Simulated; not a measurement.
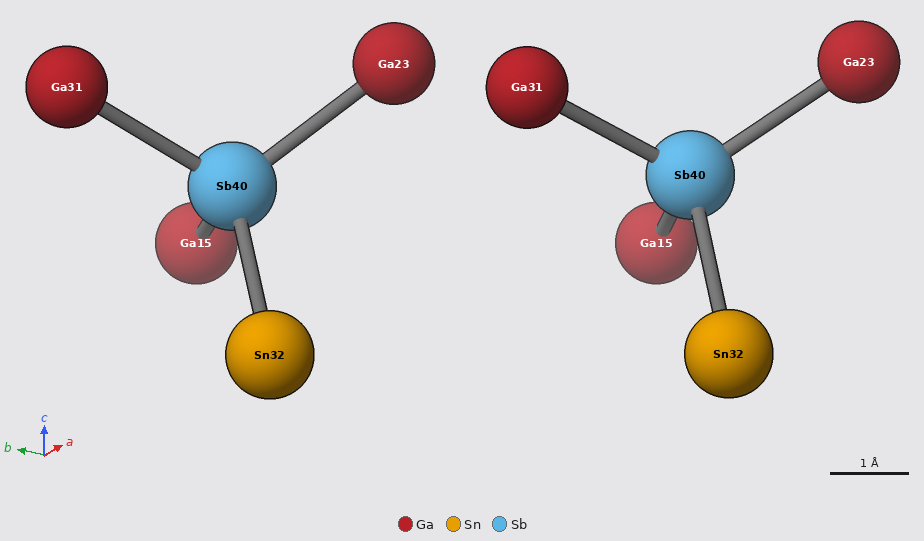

Two geometries of a defect cell of composition Ga31SnSb32 (cell charge −1), drawn at one scale. One is the start of a relaxation, the other its converged end. The picture is a ball-and-stick view of the atoms within 4.2 Å of the atom that moves most (axes of the cell of the calculation (origin shifted)), seen from a free direction.

Computed with DFT, PBEsol, PAW, plane waves. Settings: plane-wave cutoff 420 eV; k-point mesh 1 × 1 × 1; mesh shifted by (0.25, 0.25, 0.25); no spin polarisation; atoms relaxed in a fixed cell; force threshold 0.03 eV/Å; at most 80 steps.

### Which one is relaxed?

The right one is the relaxed one. The atom that moves furthest is Sb40 (0.19 Å roughly along [1 1 1]). By element the largest moves are Sb 0.19 Å, Ga 0.08 Å, Sn 0.04 Å. The cell stays as it was. Among the contacts that change: Sn32–Sb40 2.657 → 2.831 Å, Ga31–Sb40 2.677 → 2.639 Å, Ga15–Sb40 2.666 → 2.639 Å, Ga23–Sb40 2.632 → 2.639 Å. Bond angles that change, for instance: Ga31–Sb40–Sn32 110.5° → 105.4°, Ga15–Sb40–Ga31 109.3° → 113.4°, Ga23–Sb40–Sn32 109.2° → 105.4°. The energy falls by 0.971 eV per cell of the calculation in 3 geometry steps. Largest force component: 1.3 eV/Å at the start, 0.013 eV/Å at the end. Cost: 8.8 s on 1 × NVIDIA GB300 Max-Q with 8 threads of Arm Neoverse-V2, peak memory 2.5 GiB.

Limits of the set-up: the cell is charged, on a uniform background, and energies carry no finite-size correction.
